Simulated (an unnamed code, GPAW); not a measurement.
# 1T-MnS2 under 1T-ZrO2, AA' in an electric field, part 2 of 3

Aim: the dipole that a field along the normal induces in 1T-MnS2 under 1T-ZrO2, AA'.

GPAW 26.7.0 and the unnamed code; unnamed-code plane waves; layer without images along its normal, relaxation of atoms and in-plane cell, with D3(BJ) dispersion (the session's first sound run).

So far. Step 2 (Relaxation): The relaxation lowered the energy of the cell by 1.17 eV.

### 3. The slab's potential

The work function is the vacuum plateau of the electrostatic potential less the Fermi level; a dipole layer lets the two faces have plateaus of their own.

This step: GPAW, PAW setups; slab in vacuum (GPAW 26.7.0).

The cell differs from the one that the last finished run ended in (c 39.848 → 23.360 Å).

run.py reads:

```python
import json
import numpy as np
from ase import Atoms
from gpaw import GPAW, PW

slab = Atoms(
    ['S', 'Mn', 'S', 'O', 'Zr', 'O'],
    positions=[
        [1.63778, 0.94557, 8.00000],
        [0.00000, -0.00000, 9.34630],
        [0.00000, 1.89115, 10.68101],
        [1.63778, 0.94557, 13.44190],
        [0.00000, 1.89115, 14.39530],
        [-0.00000, 0.00000, 15.35948]],
    cell=[[3.27556, -0.0, 0.0], [-1.63778, 2.83672, -0.0], [0.0, -0.0, 23.3595]],
    pbc=[True, True, False],
    magmoms=[0.0, 4.0, 0.0, 0.0, 0.0, 0.0])

slab.calc = GPAW(mode=PW(500), xc='PBE', kpts={'size': (12, 12, 1), 'gamma': True},
                 occupations={'name': 'fermi-dirac', 'width': 0.05}, nbands='140%',
                 convergence={'density': 1e-05}, maxiter=200,
                 poissonsolver={'dipolelayer': 'xy'},
                 symmetry={'tolerance': 1e-3}, txt='slab.txt')
result = {}
energy = slab.get_potential_energy()
fermi = slab.calc.get_fermi_level()
v = slab.calc.get_electrostatic_potential().mean((0, 1)) - fermi
n = slab.calc.get_pseudo_density().mean((0, 1))
L = slab.cell[2, 2]
z = np.arange(len(v)) * L / len(v)
low, high = slab.positions[:, 2].min(), slab.positions[:, 2].max()
below, above = np.interp([low - 5.8, high + 5.8], z, v)
slopes = [np.interp(x, z, np.gradient(v, z)) for x in (low - 5.8, high + 5.8)]
eps = np.array([[slab.calc.get_eigenvalues(k, s) for k in range(len(slab.calc.get_ibz_k_points()))]
                for s in range(slab.calc.get_number_of_spins())]) - fermi
top, bottom = eps[eps < 0].max(), eps[eps > 0].min()
dipole = slab.get_dipole_moment()[2]
print(f'energy {energy:.4f} eV, Fermi level {fermi:.4f} eV, dipole {dipole:.5f} e A')
print(f'potential 5.8 A off the faces, from the Fermi level: lower {below:.4f} eV, upper {above:.4f} eV')
print(f'slope of the potential there: lower {slopes[0]:.5f}, upper {slopes[1]:.5f} eV/A')
print(f'nearest levels on the mesh: {top:.4f} and {bottom:.4f} eV')
print('magnetic moment', round(slab.get_magnetic_moment(), 3))
result.update(energy=energy, fermi=fermi, dipole=dipole, below=below, above=above, slopes=slopes, edges=[top, bottom],
              z=z.tolist(), v=v.tolist(), n=n.tolist(), positions=slab.positions.tolist(),
              forces=slab.get_forces(apply_constraint=False).tolist(), moments=slab.get_magnetic_moments().tolist())
json.dump(result, open('result.json', 'w'))
```

Launch:

```console
$ OMP_NUM_THREADS=1 OPENBLAS_NUM_THREADS=1 python run.py
```

Output:

```text
energy -46.2029 eV, Fermi level -0.5831 eV, dipole -0.00377 e A
potential 5.8 A off the faces, from the Fermi level: lower 5.7020 eV, upper 5.7661 eV
slope of the potential there: lower -0.00014, upper -0.00042 eV/A
nearest levels on the mesh: -0.0713 and 0.0163 eV
magnetic moment 2.864
```

This step gave:

```yaml
dipole_along_the_normal: -0.003773 e·Å
levels_nearest_the_fermi_level_on_the_mesh: -0.07134, 0.01627 eV from the Fermi level
upper_work_function: 5.766 eV
lower_work_function: 5.702 eV
site_moments: -0.008503, 2.736, -0.009326, 0.001561, 1.05e-4, 5.92e-5 μB
sum_of_the_site_moments: 2.720 μB
```

The electrostatic potential energy of an electron (without an applied field's), less the Fermi level, planar mean oscillates, so the rows of the table below give means over windows of 1 Å about each position, cut where the curve ends. Its maxima inside the range that stand out by 2 % of the span (Å: eV): 8.7: -6.03, 10.0: -6.23, 12.2: 4.98. Its minima: 8.0: -17.6, 9.3: -12.3, 10.7: -17.7, 14.4: -22.0.

The electrostatic potential energy of an electron (without an applied field's), less the Fermi level, planar mean by z; means over each step:

| z (Å) | electrostatic potential energy of an electron (without an applied field's), less the Fermi level, planar mean (eV) |
| --- | --- |
| 0 | 5.71 |
| 1 | 5.70 |
| 2 | 5.70 |
| 3 | 5.70 |
| 4 | 5.70 |
| 5 | 5.69 |
| 6 | 5.56 |
| 7 | 2.65 |
| 8 | -12.3 |
| 9 | -9.07 |
| 10 | -8.98 |
| 11 | -8.97 |
| 12 | 4.31 |
| 13 | -1.69 |
| 14 | -16.3 |
| 15 | -13.9 |
| 16 | 1.54 |
| 17 | 5.63 |
| 18 | 5.76 |
| 19 | 5.77 |
| 20 | 5.77 |
| 21 | 5.77 |
| 22 | 5.77 |
| 23 | 5.76 |

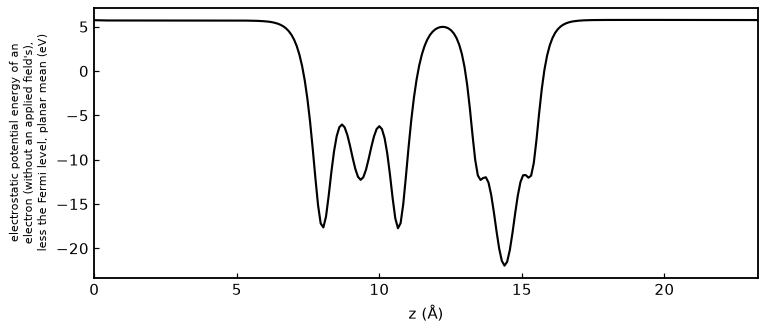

Electrostatic potential energy of an electron (without an applied field's), less the Fermi level, planar mean against z.

Pseudo valence density, planar mean against z:

| z (Å) | pseudo valence density, planar mean (e/Å³) |
| --- | --- |
| 4 | 1.2e-5 |
| 5 | 2.3e-4 |
| 6 | 0.00497 |
| 7 | 0.115 |
| 8 | 0.386 |
| 9 | 1.10 |
| 10 | 0.562 |
| 11 | 0.391 |
| 12 | 0.0552 |
| 13 | 0.395 |
| 14 | 0.868 |
| 15 | 0.805 |
| 16 | 0.202 |
| 17 | 0.00521 |
| 18 | 1.8e-4 |

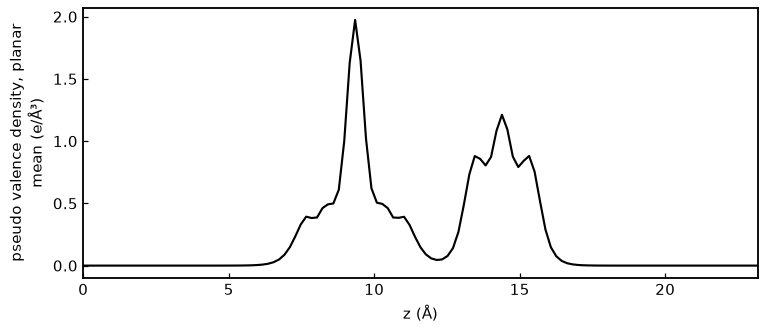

Pseudo valence density, planar mean, plotted against z.

Site moment by atom:

| atom | site moment (μB) |
| --- | --- |
| S1 | -0.01 |
| Mn2 | 2.74 |
| S3 | -0.01 |
| O4 | 0.00 |
| Zr5 | 0.00 |
| O6 | 0.00 |

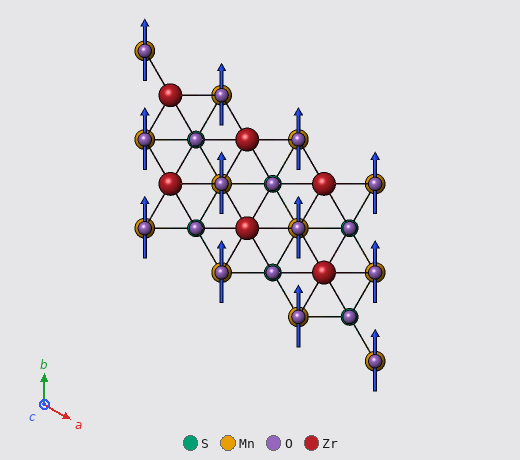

Site moment as arrows, the longest 2.74 μB. Up and down stand for the sign. Arrows give size and sign along the axis of quantisation, drawn up and down the page. Bonds to atoms that aren't drawn are left out. 3×2×1 cells are drawn. Some periodic images of atoms are drawn too.

Force by atom:

| atom | x (eV/Å) | y (eV/Å) | z (eV/Å) | size |
| --- | --- | --- | --- | --- |
| S1 | 0.000 | 0.000 | -0.171 | 0.171 |
| Mn2 | 0.000 | 0.000 | -0.044 | 0.044 |
| S3 | 0.000 | 0.000 | 0.058 | 0.058 |
| O4 | 0.000 | 0.000 | 0.180 | 0.180 |
| Zr5 | 0.000 | 0.000 | 0.109 | 0.109 |
| O6 | 0.000 | 0.000 | -0.174 | 0.174 |

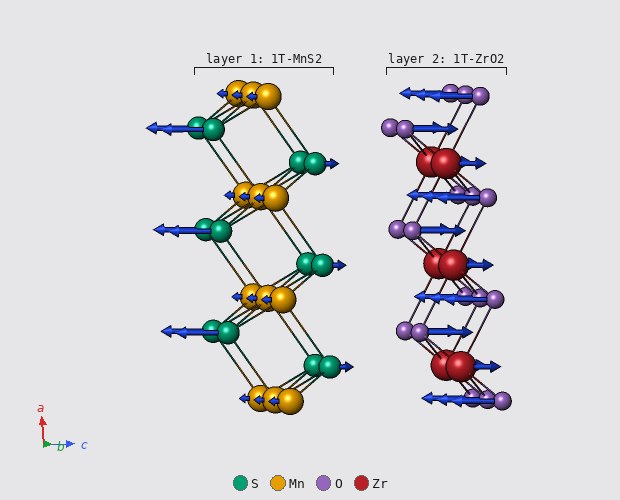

Force as arrows, the longest 0.180 eV/Å. Bonds to atoms that aren't drawn are left out. 3×2×1 cells are drawn. Some periodic images of atoms are drawn too.

The potential is flat to 4.2e-4 eV/Å where it is read, so the vacuum is wide enough. The geometry is the other program's minimum (found with a dispersion term); here the largest force on a free atom is 0.18 eV/Å.

### 4. Field on

A uniform field along the normal polarises the slab; the atoms stay fixed, so this is the electronic response alone.

Edit run.py of step 3 so:

```diff
@@ -4,2 +4,3 @@
 from gpaw import GPAW, PW
+from gpaw.external import ConstantElectricField
 
@@ -22,2 +23,3 @@
                  poissonsolver={'dipolelayer': 'xy'},
+                 external=ConstantElectricField(-0.2, [0, 0, 1]),
                  symmetry={'tolerance': 1e-3}, txt='slab.txt')
```

Output:

```text
energy -46.2108 eV, Fermi level -0.4450 eV, dipole -0.08309 e A
potential 5.8 A off the faces, from the Fermi level: lower 4.7613 eV, upper 6.3804 eV
slope of the potential there: lower -0.00015, upper -0.00042 eV/A
nearest levels on the mesh: -0.0708 and 0.0158 eV
magnetic moment 2.864
```

This step gave:

```
dipole along the normal                                         : -0.08309 e·Å
levels nearest the Fermi level on the mesh                      : -0.07084, 0.01584 eV from the Fermi level
site moments                                                    : -0.009430, 2.736, -0.008550, 0.001496, 1.37e-4, 5.51e-5 μB
potential below the slab, the applied field's own ramp left out : 4.761 eV from the Fermi level
potential above the slab, the applied field's own ramp left out : 6.380 eV from the Fermi level
```

The electrostatic potential energy of an electron (without an applied field's), less the Fermi level, planar mean oscillates, so the rows of the table below give means over windows of 1 Å about each position, cut where the curve ends. Its maxima inside the range that stand out by 2 % of the span (Å: eV): 8.7: -6.63, 10.0: -6.57, 12.2: 5.00, 21.9: 6.38. Its minima: 8.0: -18.4, 9.3: -12.7, 10.7: -17.9, 14.4: -21.6.

Table of electrostatic potential energy of an electron (without an applied field's), less the Fermi level, planar mean by z; means over each step:

| z (Å) | electrostatic potential energy of an electron (without an applied field's), less the Fermi level, planar mean (eV) |
| --- | --- |
| 0 | 5.07 |
| 1 | 4.76 |
| 2 | 4.76 |
| 3 | 4.76 |
| 4 | 4.76 |
| 5 | 4.75 |
| 6 | 4.63 |
| 7 | 1.77 |
| 8 | -13.0 |
| 9 | -9.61 |
| 10 | -9.32 |
| 11 | -9.12 |
| 12 | 4.30 |
| 13 | -1.60 |
| 14 | -16.1 |
| 15 | -13.5 |
| 16 | 2.10 |
| 17 | 6.24 |
| 18 | 6.37 |
| 19 | 6.38 |
| 20 | 6.38 |
| 21 | 6.38 |
| 22 | 6.38 |
| 23 | 6.27 |

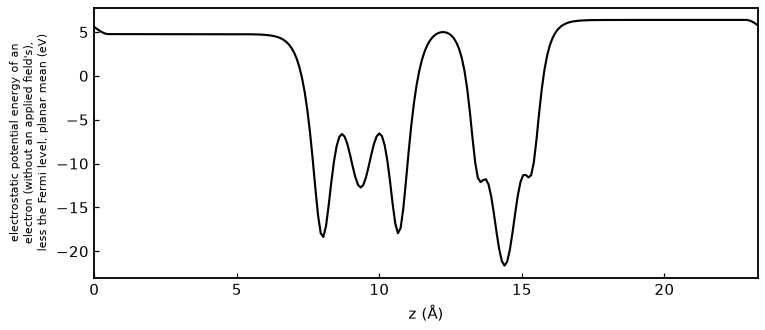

Electrostatic potential energy of an electron (without an applied field's), less the Fermi level, planar mean against z.

Force by atom:

| atom | x (eV/Å) | y (eV/Å) | z (eV/Å) | size |
| --- | --- | --- | --- | --- |
| S1 | 0.000 | -0.001 | -0.160 | 0.160 |
| Mn2 | 0.000 | 0.000 | -0.068 | 0.068 |
| S3 | 0.000 | 0.001 | 0.070 | 0.070 |
| O4 | 0.000 | 0.000 | 0.268 | 0.268 |
| Zr5 | 0.000 | 0.000 | -0.070 | 0.070 |
| O6 | 0.000 | 0.000 | -0.085 | 0.085 |

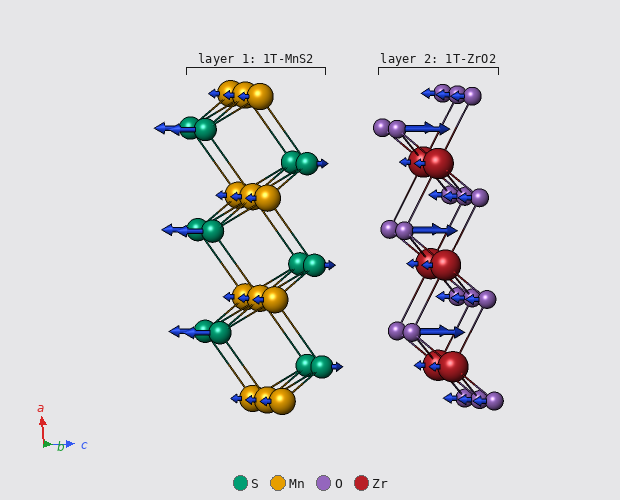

Force as arrows, the longest 0.268 eV/Å. Bonds to atoms that aren't drawn are left out. 3×2×1 cells are drawn. Some periodic images of atoms are drawn too.

The dipole is now -0.0831 e Å, against -0.0038 in the run without a field.

### 5. In a field

Edit run.py of step 4 so:

```diff
@@ -23,3 +23,3 @@
                  poissonsolver={'dipolelayer': 'xy'},
-                 external=ConstantElectricField(-0.2, [0, 0, 1]),
+                 external=ConstantElectricField(-0.1, [0, 0, 1]),
                  symmetry={'tolerance': 1e-3}, txt='slab.txt')
```

Output:

```text
energy -46.2045 eV, Fermi level -0.5138 eV, dipole -0.04318 e A
potential 5.8 A off the faces, from the Fermi level: lower 5.2311 eV, upper 6.0730 eV
slope of the potential there: lower -0.00015, upper -0.00042 eV/A
nearest levels on the mesh: -0.0711 and 0.0160 eV
magnetic moment 2.864
```

Numbers from this step:

```
dipole along the normal                                         : -0.04318 e·Å
levels nearest the Fermi level on the mesh                      : -0.07107, 0.01598 eV from the Fermi level
site moments                                                    : -0.008971, 2.736, -0.008923, 0.001523, 1.22e-4, 5.68e-5 μB
potential below the slab, the applied field's own ramp left out : 5.231 eV from the Fermi level
potential above the slab, the applied field's own ramp left out : 6.073 eV from the Fermi level
```

The electrostatic potential energy of an electron (without an applied field's), less the Fermi level, planar mean oscillates, so the rows of the table below give means over windows of 2.5 Å about each position, cut where the curve ends. Its maxima inside the range that stand out by 2 % of the span (Å: eV): 8.7: -6.33, 10.0: -6.40, 12.2: 4.99. Its minima: 8.0: -18.0, 9.3: -12.5, 10.7: -17.8, 14.4: -21.8.

Table of electrostatic potential energy of an electron (without an applied field's), less the Fermi level, planar mean by z; means over each step:

| z (Å) | electrostatic potential energy of an electron (without an applied field's), less the Fermi level, planar mean (eV) |
| --- | --- |
| 0.0 | 5.30 |
| 2.5 | 5.23 |
| 5.0 | 5.20 |
| 7.5 | -4.35 |
| 10.0 | -10.3 |
| 12.5 | -0.138 |
| 15.0 | -10.6 |
| 17.5 | 5.94 |
| 20.0 | 6.07 |
| 22.5 | 6.05 |

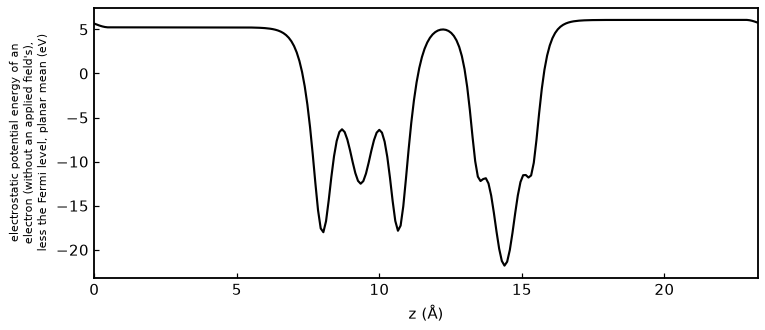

Electrostatic potential energy of an electron (without an applied field's), less the Fermi level, planar mean, plotted against z.

Force by atom:

| atom | x (eV/Å) | y (eV/Å) | z (eV/Å) | size |
| --- | --- | --- | --- | --- |
| S1 | 0.000 | -0.001 | -0.165 | 0.165 |
| Mn2 | 0.000 | 0.000 | -0.056 | 0.056 |
| S3 | 0.000 | 0.001 | 0.064 | 0.064 |
| O4 | 0.000 | 0.000 | 0.224 | 0.224 |
| Zr5 | 0.000 | 0.000 | 0.020 | 0.020 |
| O6 | 0.000 | 0.000 | -0.129 | 0.129 |

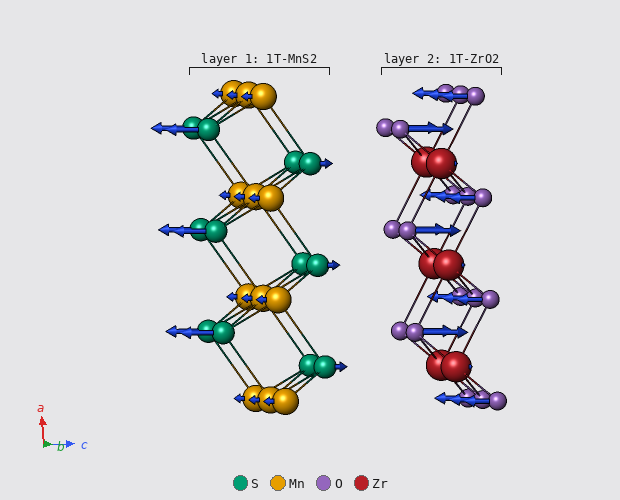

Force as arrows, the longest 0.224 eV/Å. Bonds to atoms that aren't drawn are left out. 3×2×1 cells are drawn. Some periodic images of atoms are drawn too.

The dipole is now -0.0432 e Å, against -0.0038 in the run without a field.

### 6. In a field

Edit run.py of step 5 so:

```diff
@@ -23,3 +23,3 @@
                  poissonsolver={'dipolelayer': 'xy'},
-                 external=ConstantElectricField(-0.1, [0, 0, 1]),
+                 external=ConstantElectricField(-0.05, [0, 0, 1]),
                  symmetry={'tolerance': 1e-3}, txt='slab.txt')
```

Output:

```text
energy -46.2028 eV, Fermi level -0.5484 eV, dipole -0.02322 e A
potential 5.8 A off the faces, from the Fermi level: lower 5.4664 eV, upper 5.9195 eV
slope of the potential there: lower -0.00015, upper -0.00042 eV/A
nearest levels on the mesh: -0.0712 and 0.0161 eV
magnetic moment 2.864
```

The electrostatic potential energy of an electron (without an applied field's), less the Fermi level, planar mean oscillates, so the rows of the table below give means over windows of 2 Å about each position, cut where the curve ends. Its maxima inside the range that stand out by 2 % of the span (Å: eV): 8.7: -6.18, 10.0: -6.31, 12.2: 4.99. Its minima: 8.0: -17.8, 9.3: -12.4, 10.7: -17.8, 14.4: -21.9.

Electrostatic potential energy of an electron (without an applied field's), less the Fermi level, planar mean against z; means over each step:

| z (Å) | electrostatic potential energy of an electron (without an applied field's), less the Fermi level, planar mean (eV) |
| --- | --- |
| 0 | 5.51 |
| 2 | 5.47 |
| 4 | 5.46 |
| 6 | 5.13 |
| 8 | -7.87 |
| 10 | -11.2 |
| 12 | 2.22 |
| 14 | -13.8 |
| 16 | -0.526 |
| 18 | 5.91 |
| 20 | 5.92 |
| 22 | 5.92 |

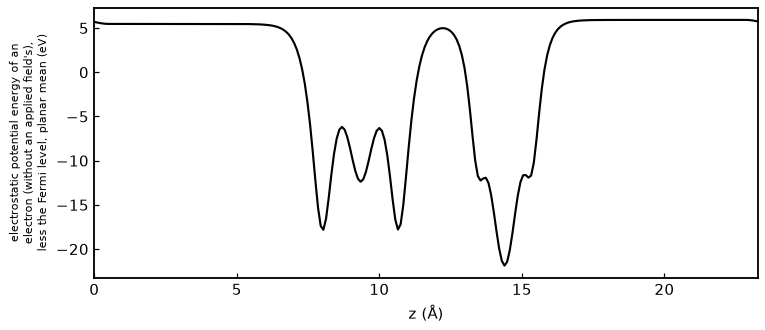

Electrostatic potential energy of an electron (without an applied field's), less the Fermi level, planar mean, plotted against z.

### 7. Field on

Edit run.py of step 6 so:

```diff
@@ -23,3 +23,3 @@
                  poissonsolver={'dipolelayer': 'xy'},
-                 external=ConstantElectricField(-0.05, [0, 0, 1]),
+                 external=ConstantElectricField(0.05, [0, 0, 1]),
                  symmetry={'tolerance': 1e-3}, txt='slab.txt')
```

Output:

```text
energy -46.2025 eV, Fermi level -0.6179 eV, dipole 0.01673 e A
potential 5.8 A off the faces, from the Fermi level: lower 5.9379 eV, upper 5.6130 eV
slope of the potential there: lower -0.00014, upper -0.00041 eV/A
nearest levels on the mesh: -0.0715 and 0.0163 eV
magnetic moment 2.865
```

The electrostatic potential energy of an electron (without an applied field's), less the Fermi level, planar mean oscillates, so the rows of the table below give means over windows of 1 Å about each position, cut where the curve ends. Its maxima inside the range that stand out by 2 % of the span (Å: eV): 8.7: -5.89, 10.0: -6.14, 12.2: 4.98. Its minima: 8.0: -17.5, 9.3: -12.2, 10.7: -17.7, 14.4: -22.0.

Table of electrostatic potential energy of an electron (without an applied field's), less the Fermi level, planar mean by z; means over each step:

| z (Å) | electrostatic potential energy of an electron (without an applied field's), less the Fermi level, planar mean (eV) |
| --- | --- |
| 0 | 5.88 |
| 1 | 5.94 |
| 2 | 5.94 |
| 3 | 5.94 |
| 4 | 5.94 |
| 5 | 5.93 |
| 6 | 5.80 |
| 7 | 2.87 |
| 8 | -12.1 |
| 9 | -8.94 |
| 10 | -8.89 |
| 11 | -8.93 |
| 12 | 4.31 |
| 13 | -1.72 |
| 14 | -16.4 |
| 15 | -14.0 |
| 16 | 1.40 |
| 17 | 5.48 |
| 18 | 5.61 |
| 19 | 5.61 |
| 20 | 5.61 |
| 21 | 5.61 |
| 22 | 5.61 |
| 23 | 5.64 |

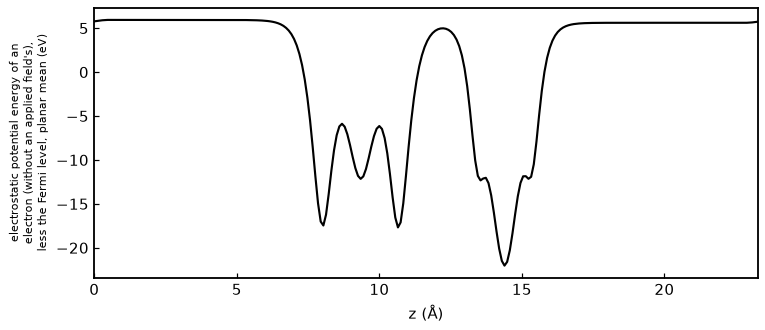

Electrostatic potential energy of an electron (without an applied field's), less the Fermi level, planar mean against z.

(Continued in part 3 of 3.)

[Logs are printed without paths, hosts, clocks, repeated set-up lines and the standing remarks that a program may print on its own settings, such as how far it seeks lower states.]

[Hosts, paths, dates, database ids (printed as entryN), source tags and the programs' standing remarks are cut or masked in the printed files.]
